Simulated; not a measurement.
**TiH₅ClO₄: molecular dynamics (part 1 of 3)**

TiH₅ClO₄, computed with RKS PBE-D4/def2-SVP.

It belongs to a series of runs on one base structure; here: dynamics from the highest image of the converged band. Figures and captions count atoms from 1; the log counts them from 0 in places.

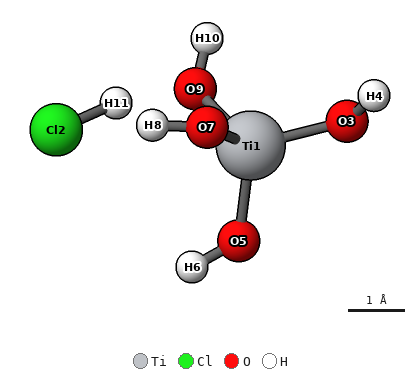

*The structure as given in the input (ball-and-stick view, seen at a tilt; atoms are numbered from 1 in the order of the input). Sticks mark near contacts.*

Bond lengths as drawn: Cl–H 1.38 Å, H–O 0.97 to 0.99 Å and O–Ti 1.78 to 1.88 Å.

## Input file
```yaml
crystal:
  periodic: [false, false, false]
  atoms:
    - { symbol: Ti, position_ang: [0.450438, 0.236413, -0.401879] }
    - { symbol: Cl, position_ang: [-1.144305, 0.355714, 2.73433] }
    - { symbol: O, position_ang: [1.704692, -0.006985, -1.661308] }
    - { symbol: H, position_ang: [2.136192, -0.842907, -1.914151] }
    - { symbol: O, position_ang: [-0.917581, 1.211579, -1.046243] }
    - { symbol: H, position_ang: [-1.773116, 1.277866, -0.581638] }
    - { symbol: O, position_ang: [-0.123561, -1.314223, 0.265864] }
    - { symbol: H, position_ang: [-0.613227, -1.287728, 1.123002] }
    - { symbol: O, position_ang: [1.094554, 1.158557, 1.108721] }
    - { symbol: H, position_ang: [2.01594, 1.157768, 1.425287] }
    - { symbol: H, position_ang: [0.006273, 0.844446, 2.141415] }
basis:
  gaussian: { orbitals: def2-SVP }
hamiltonian:
  xc: pbe
  dispersion: d4
md:
  timestep: 0.5
  n_steps: 200
  ensemble: nve
  temperature: 100.0
  initial_velocities: maxwell_boltzmann
  seed: 8013
```

Run on 4 threads of Arm Neoverse V2, 24 GiB of memory available, shared host.

Launch command:
```bash
dft run input.yaml --threads 4 --pin off --max-ram 5120MiB --backend cpu --events-out ev --progress --plain --runs-dir out
```

## Output
```
Engine: dft, aarch64-unknown-linux-gnu
Functional definition: PBE
  parameter kappa = 0.804
  parameter beta = 0.06672455060314922
  exchange = pbe_x(kappa = kappa, mu = beta*pi^2/3)
  correlation = pbe_c(beta = beta)
1437 factors; their error is unknown
mean field evaluation 1: about -43858.8169 eV, gradient 1.1e2 eV
mean field evaluation 2: about -43355.4510 eV, gradient 4.6e2 eV
mean field evaluation 4: about -43862.4351 eV, gradient 1.1e2 eV
mean field evaluation 8: about -43881.2474 eV, gradient 2.5e0 eV
mean field evaluation 16: about -43881.2152 eV, gradient 3.0e-3 eV
mean field -43881.21516556 eV, -1612.6049135782 hartree, gradient 4.9e-5 eV, S^2 0.000000; 0 other end points of the search recorded, 0 dependent functions left out
the calculation of the forces begins
reference -43881.21526462 eV, -1612.6049172186 hartree; 38, 38 occupied and 92, 92 virtual orbitals, 1437 factors
md step     0: t =     0.00 fs  T =   100.0 K  F+E_penalty+E_count = -43881.48089000 eV  E_kin = 0.116334 eV  conserved = -43881.36455600 eV  (32 SCF iters)
these checks for a lower state are left out or cut short: starts, cluster_reference, orbital_swaps, neighbouring_geometries, increment
1437 factors; their error is unknown
mean field -43881.21088784 eV, -1612.6047563749 hartree, gradient 1.2e-5 eV, S^2 0.000000; 0 other end points of the search recorded, 0 dependent functions left out
the calculation of the forces begins
reference -43881.21098683 eV, -1612.6047600129 hartree; 38, 38 occupied and 92, 92 virtual orbitals, 1437 factors
md step     1: t =     0.50 fs  T =    96.5 K  F+E_penalty+E_count = -43881.47662300 eV  E_kin = 0.112232 eV  conserved = -43881.36439140 eV  (33 SCF iters)
[... from here on the SCF iterations and repeated set-up lines of each step are left out, up to the last step ...]
md step     2: t =     1.00 fs  T =    87.6 K  F+E_penalty+E_count = -43881.46598880 eV  E_kin = 0.101904 eV  conserved = -43881.36408528 eV  (34 SCF iters)
md step     3: t =     1.50 fs  T =    77.2 K  F+E_penalty+E_count = -43881.45362779 eV  E_kin = 0.089850 eV  conserved = -43881.36377768 eV  (34 SCF iters)
md step     4: t =     2.00 fs  T =    69.4 K  F+E_penalty+E_count = -43881.44431370 eV  E_kin = 0.080736 eV  conserved = -43881.36357737 eV  (34 SCF iters)
md step     5: t =     2.50 fs  T =    66.7 K  F+E_penalty+E_count = -43881.44119478 eV  E_kin = 0.077652 eV  conserved = -43881.36354267 eV  (34 SCF iters)
md step     6: t =     3.00 fs  T =    69.8 K  F+E_penalty+E_count = -43881.44482442 eV  E_kin = 0.081144 eV  conserved = -43881.36368000 eV  (34 SCF iters)
md step     7: t =     3.50 fs  T =    76.6 K  F+E_penalty+E_count = -43881.45304775 eV  E_kin = 0.089101 eV  conserved = -43881.36394653 eV  (34 SCF iters)
md step     8: t =     4.00 fs  T =    83.8 K  F+E_penalty+E_count = -43881.46170407 eV  E_kin = 0.097449 eV  conserved = -43881.36425468 eV  (34 SCF iters)
md step     9: t =     4.50 fs  T =    87.3 K  F+E_penalty+E_count = -43881.46605897 eV  E_kin = 0.101577 eV  conserved = -43881.36448167 eV  (33 SCF iters)
md step    10: t =     5.00 fs  T =    84.5 K  F+E_penalty+E_count = -43881.46275123 eV  E_kin = 0.098247 eV  conserved = -43881.36450399 eV  (33 SCF iters)
md step    11: t =     5.50 fs  T =    75.1 K  F+E_penalty+E_count = -43881.45166992 eV  E_kin = 0.087404 eV  conserved = -43881.36426565 eV  (32 SCF iters)
md step    12: t =     6.00 fs  T =    62.6 K  F+E_penalty+E_count = -43881.43669533 eV  E_kin = 0.072840 eV  conserved = -43881.36385486 eV  (33 SCF iters)
md step    13: t =     6.50 fs  T =    52.2 K  F+E_penalty+E_count = -43881.42423000 eV  E_kin = 0.060728 eV  conserved = -43881.36350172 eV  (32 SCF iters)
md step    14: t =     7.00 fs  T =    48.3 K  F+E_penalty+E_count = -43881.41967531 eV  E_kin = 0.056237 eV  conserved = -43881.36343865 eV  (33 SCF iters)
md step    15: t =     7.50 fs  T =    51.8 K  F+E_penalty+E_count = -43881.42398916 eV  E_kin = 0.060280 eV  conserved = -43881.36370887 eV  (33 SCF iters)
md step    16: t =     8.00 fs  T =    59.2 K  F+E_penalty+E_count = -43881.43305195 eV  E_kin = 0.068924 eV  conserved = -43881.36412753 eV  (34 SCF iters)
md step    17: t =     8.50 fs  T =    65.3 K  F+E_penalty+E_count = -43881.44039220 eV  E_kin = 0.075953 eV  conserved = -43881.36443918 eV  (33 SCF iters)
md step    18: t =     9.00 fs  T =    65.8 K  F+E_penalty+E_count = -43881.44103467 eV  E_kin = 0.076536 eV  conserved = -43881.36449843 eV  (33 SCF iters)
md step    19: t =     9.50 fs  T =    59.7 K  F+E_penalty+E_count = -43881.43381172 eV  E_kin = 0.069491 eV  conserved = -43881.36432036 eV  (33 SCF iters)
md step    20: t =    10.00 fs  T =    49.2 K  F+E_penalty+E_count = -43881.42126754 eV  E_kin = 0.057249 eV  conserved = -43881.36401898 eV  (33 SCF iters)
md step    21: t =    10.50 fs  T =    38.0 K  F+E_penalty+E_count = -43881.40797038 eV  E_kin = 0.044243 eV  conserved = -43881.36372705 eV  (33 SCF iters)
md step    22: t =    11.00 fs  T =    30.0 K  F+E_penalty+E_count = -43881.39844961 eV  E_kin = 0.034905 eV  conserved = -43881.36354423 eV  (33 SCF iters)
md step    23: t =    11.50 fs  T =    27.6 K  F+E_penalty+E_count = -43881.39557575 eV  E_kin = 0.032053 eV  conserved = -43881.36352256 eV  (33 SCF iters)
md step    24: t =    12.00 fs  T =    31.0 K  F+E_penalty+E_count = -43881.39969643 eV  E_kin = 0.036031 eV  conserved = -43881.36366521 eV  (33 SCF iters)
md step    25: t =    12.50 fs  T =    38.4 K  F+E_penalty+E_count = -43881.40857799 eV  E_kin = 0.044649 eV  conserved = -43881.36392879 eV  (33 SCF iters)
md step    26: t =    13.00 fs  T =    46.3 K  F+E_penalty+E_count = -43881.41811227 eV  E_kin = 0.053884 eV  conserved = -43881.36422856 eV  (33 SCF iters)
md step    27: t =    13.50 fs  T =    50.9 K  F+E_penalty+E_count = -43881.42370603 eV  E_kin = 0.059259 eV  conserved = -43881.36444666 eV  (33 SCF iters)
md step    28: t =    14.00 fs  T =    49.6 K  F+E_penalty+E_count = -43881.42215164 eV  E_kin = 0.057687 eV  conserved = -43881.36446514 eV  (33 SCF iters)
md step    29: t =    14.50 fs  T =    42.3 K  F+E_penalty+E_count = -43881.41341525 eV  E_kin = 0.049183 eV  conserved = -43881.36423195 eV  (34 SCF iters)
md step    30: t =    15.00 fs  T =    32.2 K  F+E_penalty+E_count = -43881.40131581 eV  E_kin = 0.037482 eV  conserved = -43881.36383408 eV  (34 SCF iters)
md step    31: t =    15.50 fs  T =    24.6 K  F+E_penalty+E_count = -43881.39207070 eV  E_kin = 0.028575 eV  conserved = -43881.36349552 eV  (34 SCF iters)
md step    32: t =    16.00 fs  T =    23.6 K  F+E_penalty+E_count = -43881.39087024 eV  E_kin = 0.027430 eV  conserved = -43881.36344004 eV  (27 SCF iters)
md step    33: t =    16.50 fs  T =    30.0 K  F+E_penalty+E_count = -43881.39855643 eV  E_kin = 0.034848 eV  conserved = -43881.36370853 eV  (33 SCF iters)
md step    34: t =    17.00 fs  T =    40.3 K  F+E_penalty+E_count = -43881.41102483 eV  E_kin = 0.046904 eV  conserved = -43881.36412085 eV  (33 SCF iters)
md step    35: t =    17.50 fs  T =    49.4 K  F+E_penalty+E_count = -43881.42188135 eV  E_kin = 0.057452 eV  conserved = -43881.36442963 eV  (33 SCF iters)
md step    36: t =    18.00 fs  T =    53.0 K  F+E_penalty+E_count = -43881.42618572 eV  E_kin = 0.061693 eV  conserved = -43881.36449224 eV  (34 SCF iters)
md step    37: t =    18.50 fs  T =    50.2 K  F+E_penalty+E_count = -43881.42271484 eV  E_kin = 0.058392 eV  conserved = -43881.36432261 eV  (33 SCF iters)
md step    38: t =    19.00 fs  T =    42.9 K  F+E_penalty+E_count = -43881.41388322 eV  E_kin = 0.049852 eV  conserved = -43881.36403133 eV  (33 SCF iters)
md step    39: t =    19.50 fs  T =    34.7 K  F+E_penalty+E_count = -43881.40410593 eV  E_kin = 0.040359 eV  conserved = -43881.36374724 eV  (33 SCF iters)
md step    40: t =    20.00 fs  T =    29.4 K  F+E_penalty+E_count = -43881.39778883 eV  E_kin = 0.034221 eV  conserved = -43881.36356829 eV  (33 SCF iters)
md step    41: t =    20.50 fs  T =    29.4 K  F+E_penalty+E_count = -43881.39774105 eV  E_kin = 0.034195 eV  conserved = -43881.36354574 eV  (33 SCF iters)
md step    42: t =    21.00 fs  T =    34.9 K  F+E_penalty+E_count = -43881.40432226 eV  E_kin = 0.040639 eV  conserved = -43881.36368326 eV  (33 SCF iters)
md step    43: t =    21.50 fs  T =    44.2 K  F+E_penalty+E_count = -43881.41537253 eV  E_kin = 0.051432 eV  conserved = -43881.36394032 eV  (33 SCF iters)
md step    44: t =    22.00 fs  T =    53.9 K  F+E_penalty+E_count = -43881.42688345 eV  E_kin = 0.062649 eV  conserved = -43881.36423483 eV  (33 SCF iters)
md step    45: t =    22.50 fs  T =    60.1 K  F+E_penalty+E_count = -43881.43434322 eV  E_kin = 0.069892 eV  conserved = -43881.36445130 eV  (34 SCF iters)
md step    46: t =    23.00 fs  T =    60.3 K  F+E_penalty+E_count = -43881.43456920 eV  E_kin = 0.070097 eV  conserved = -43881.36447234 eV  (33 SCF iters)
md step    47: t =    23.50 fs  T =    54.4 K  F+E_penalty+E_count = -43881.42748687 eV  E_kin = 0.063243 eV  conserved = -43881.36424394 eV  (33 SCF iters)
md step    48: t =    24.00 fs  T =    45.5 K  F+E_penalty+E_count = -43881.41683645 eV  E_kin = 0.052986 eV  conserved = -43881.36385031 eV  (33 SCF iters)
md step    49: t =    24.50 fs  T =    38.9 K  F+E_penalty+E_count = -43881.40876013 eV  E_kin = 0.045246 eV  conserved = -43881.36351435 eV  (33 SCF iters)
md step    50: t =    25.00 fs  T =    38.6 K  F+E_penalty+E_count = -43881.40839651 eV  E_kin = 0.044936 eV  conserved = -43881.36346080 eV  (33 SCF iters)
md step    51: t =    25.50 fs  T =    45.4 K  F+E_penalty+E_count = -43881.41655390 eV  E_kin = 0.052824 eV  conserved = -43881.36373035 eV  (33 SCF iters)
md step    52: t =    26.00 fs  T =    55.9 K  F+E_penalty+E_count = -43881.42911926 eV  E_kin = 0.064978 eV  conserved = -43881.36414118 eV  (33 SCF iters)
md step    53: t =    26.50 fs  T =    64.7 K  F+E_penalty+E_count = -43881.43974437 eV  E_kin = 0.075301 eV  conserved = -43881.36444339 eV  (34 SCF iters)
md step    54: t =    27.00 fs  T =    68.0 K  F+E_penalty+E_count = -43881.44360920 eV  E_kin = 0.079112 eV  conserved = -43881.36449728 eV  (34 SCF iters)
md step    55: t =    27.50 fs  T =    64.7 K  F+E_penalty+E_count = -43881.43964647 eV  E_kin = 0.075326 eV  conserved = -43881.36432085 eV  (33 SCF iters)
md step    56: t =    28.00 fs  T =    57.0 K  F+E_penalty+E_count = -43881.43039349 eV  E_kin = 0.066365 eV  conserved = -43881.36402839 eV  (34 SCF iters)
md step    57: t =    28.50 fs  T =    48.6 K  F+E_penalty+E_count = -43881.42029850 eV  E_kin = 0.056549 eV  conserved = -43881.36374939 eV  (32 SCF iters)
md step    58: t =    29.00 fs  T =    43.1 K  F+E_penalty+E_count = -43881.41369912 eV  E_kin = 0.050119 eV  conserved = -43881.36357988 eV  (33 SCF iters)
md step    59: t =    29.50 fs  T =    42.7 K  F+E_penalty+E_count = -43881.41326340 eV  E_kin = 0.049695 eV  conserved = -43881.36356794 eV  (33 SCF iters)
md step    60: t =    30.00 fs  T =    47.7 K  F+E_penalty+E_count = -43881.41918542 eV  E_kin = 0.055471 eV  conserved = -43881.36371481 eV  (36 SCF iters)
md step    61: t =    30.50 fs  T =    56.0 K  F+E_penalty+E_count = -43881.42916140 eV  E_kin = 0.065184 eV  conserved = -43881.36397725 eV  (33 SCF iters)
md step    62: t =    31.00 fs  T =    64.3 K  F+E_penalty+E_count = -43881.43910441 eV  E_kin = 0.074834 eV  conserved = -43881.36427044 eV  (33 SCF iters)
md step    63: t =    31.50 fs  T =    68.8 K  F+E_penalty+E_count = -43881.44453368 eV  E_kin = 0.080058 eV  conserved = -43881.36447580 eV  (34 SCF iters)
md step    64: t =    32.00 fs  T =    67.0 K  F+E_penalty+E_count = -43881.44244999 eV  E_kin = 0.077975 eV  conserved = -43881.36447532 eV  (34 SCF iters)
md step    65: t =    32.50 fs  T =    59.2 K  F+E_penalty+E_count = -43881.43311245 eV  E_kin = 0.068890 eV  conserved = -43881.36422258 eV  (33 SCF iters)
md step    66: t =    33.00 fs  T =    48.8 K  F+E_penalty+E_count = -43881.42061953 eV  E_kin = 0.056801 eV  conserved = -43881.36381884 eV  (34 SCF iters)
md step    67: t =    33.50 fs  T =    41.0 K  F+E_penalty+E_count = -43881.41123646 eV  E_kin = 0.047733 eV  conserved = -43881.36350310 eV  (33 SCF iters)
md step    68: t =    34.00 fs  T =    39.8 K  F+E_penalty+E_count = -43881.40976932 eV  E_kin = 0.046275 eV  conserved = -43881.36349420 eV  (34 SCF iters)
md step    69: t =    34.50 fs  T =    45.2 K  F+E_penalty+E_count = -43881.41634054 eV  E_kin = 0.052538 eV  conserved = -43881.36380237 eV  (34 SCF iters)
md step    70: t =    35.00 fs  T =    53.3 K  F+E_penalty+E_count = -43881.42624894 eV  E_kin = 0.062033 eV  conserved = -43881.36421606 eV  (33 SCF iters)
md step    71: t =    35.50 fs  T =    59.0 K  F+E_penalty+E_count = -43881.43309258 eV  E_kin = 0.068610 eV  conserved = -43881.36448287 eV  (33 SCF iters)
md step    72: t =    36.00 fs  T =    58.5 K  F+E_penalty+E_count = -43881.43258158 eV  E_kin = 0.068097 eV  conserved = -43881.36448489 eV  (33 SCF iters)
md step    73: t =    36.50 fs  T =    51.7 K  F+E_penalty+E_count = -43881.42444345 eV  E_kin = 0.060177 eV  conserved = -43881.36426676 eV  (33 SCF iters)
md step    74: t =    37.00 fs  T =    41.2 K  F+E_penalty+E_count = -43881.41187341 eV  E_kin = 0.047916 eV  conserved = -43881.36395770 eV  (33 SCF iters)
md step    75: t =    37.50 fs  T =    30.9 K  F+E_penalty+E_count = -43881.39959613 eV  E_kin = 0.035907 eV  conserved = -43881.36368875 eV  (34 SCF iters)
md step    76: t =    38.00 fs  T =    24.3 K  F+E_penalty+E_count = -43881.39180524 eV  E_kin = 0.028256 eV  conserved = -43881.36354883 eV  (34 SCF iters)
md step    77: t =    38.50 fs  T =    23.3 K  F+E_penalty+E_count = -43881.39071038 eV  E_kin = 0.027136 eV  conserved = -43881.36357480 eV  (34 SCF iters)
md step    78: t =    39.00 fs  T =    27.6 K  F+E_penalty+E_count = -43881.39590893 eV  E_kin = 0.032153 eV  conserved = -43881.36375567 eV  (33 SCF iters)
md step    79: t =    39.50 fs  T =    34.8 K  F+E_penalty+E_count = -43881.40456091 eV  E_kin = 0.040524 eV  conserved = -43881.36403666 eV  (35 SCF iters)
md step    80: t =    40.00 fs  T =    41.2 K  F+E_penalty+E_count = -43881.41230376 eV  E_kin = 0.047983 eV  conserved = -43881.36432049 eV  (34 SCF iters)
md step    81: t =    40.50 fs  T =    43.3 K  F+E_penalty+E_count = -43881.41483270 eV  E_kin = 0.050351 eV  conserved = -43881.36448135 eV  (34 SCF iters)
md step    82: t =    41.00 fs  T =    39.1 K  F+E_penalty+E_count = -43881.40987659 eV  E_kin = 0.045468 eV  conserved = -43881.36440848 eV  (35 SCF iters)
md step    83: t =    41.50 fs  T =    29.9 K  F+E_penalty+E_count = -43881.39883003 eV  E_kin = 0.034741 eV  conserved = -43881.36408869 eV  (34 SCF iters)
md step    84: t =    42.00 fs  T =    19.9 K  F+E_penalty+E_count = -43881.38680485 eV  E_kin = 0.023132 eV  conserved = -43881.36367322 eV  (34 SCF iters)
md step    85: t =    42.50 fs  T =    14.4 K  F+E_penalty+E_count = -43881.38021740 eV  E_kin = 0.016791 eV  conserved = -43881.36342628 eV  (34 SCF iters)
md step    86: t =    43.00 fs  T =    16.6 K  F+E_penalty+E_count = -43881.38282159 eV  E_kin = 0.019293 eV  conserved = -43881.36352822 eV  (35 SCF iters)
md step    87: t =    43.50 fs  T =    25.1 K  F+E_penalty+E_count = -43881.39306172 eV  E_kin = 0.029151 eV  conserved = -43881.36391086 eV  (33 SCF iters)
md step    88: t =    44.00 fs  T =    35.0 K  F+E_penalty+E_count = -43881.40507768 eV  E_kin = 0.040762 eV  conserved = -43881.36431598 eV  (33 SCF iters)
md step    89: t =    44.50 fs  T =    41.3 K  F+E_penalty+E_count = -43881.41254133 eV  E_kin = 0.048032 eV  conserved = -43881.36450890 eV  (33 SCF iters)
```

Timing: the PBE-D4/def2-SVP dynamics run behind this (11 atoms in its input) needed 5.7 min (wall time) on 4 threads of Arm Neoverse V2. The machine was shared, so the time is rough. The program was a development build.
